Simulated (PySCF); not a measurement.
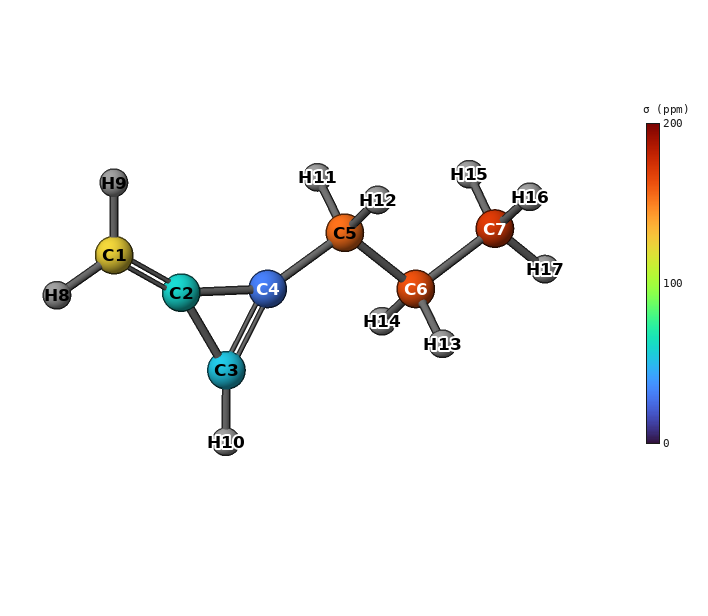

Atoms are coloured by their isotropic NMR shieldings (C only, the others grey). The geometry was computed by an optimisation with GFN2-xTB. No frequency run is at hand to confirm it as a minimum. Method: GIAO PBE0/pcSseg-1 NMR shielding, non-relativistic, gas phase (PySCF 2.14.0).

Which C atom is the most shielded (lowest chemical shift)?

Answer. C7 (170.3 ppm).

Which C atom is the least shielded (highest chemical shift)?

Answer. C4 (30.9 ppm).

How wide is the range of C shifts?

Answer. 139.4 ppm.

Give the isotropic NMR shieldings of the C atoms atom by atom.

| atom | σ (ppm) |
| --- | --- |
| C1 | 124.7 |
| C2 | 59.4 |
| C3 | 53.9 |
| C4 | 30.9 |
| C5 | 154.5 |
| C6 | 162.5 |
| C7 | 170.3 |

Timing: the PBE0/pcSseg-1 NMR shielding run behind this (17 atoms in its input) took 15 s on one thread (processor not recorded).
